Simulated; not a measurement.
```csv
atom,x (Å),y (Å),z (Å)
C,0.1635,-0.5953,-0.9313
Al,0.8714,0.9893,-1.8044
B,0.1703,0.4952,0.2593
F,1.4571,1.7472,-3.1460
O,0.6513,1.6978,-0.1924
H,-0.8234,-0.9691,-1.2245
H,0.8196,-1.4600,-0.7840
H,-0.1781,0.3510,1.3969
```

Geometry: B3LYP/6-31G*.

All numbers below come from isolated molecule in a Gaussian basis; Kohn-Sham density functional theory, functional PBE0.

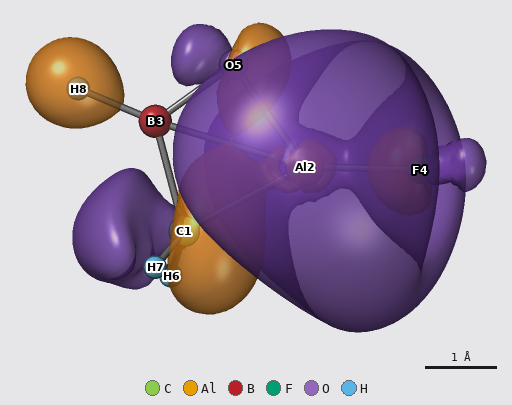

CH3AlBFO. One frontier orbital at ±0.06 Å⁻³ᐟ² (orange and purple are the two phases), seen across its widest extent.

Question: Which orbital is it: HOMO or LUMO?

Answer: The LUMO, at −1.18 eV. It lies mainly on Al2 (about 65 %), C1 (about 10 %) and F4 (about 10 %).

Cost: the run behind this (8 atoms in its input) took 13 s (wall time) on one thread of Intel Xeon Platinum 8259CL (Skylake/Cascade Lake). The host was shared, and the program was a development build.
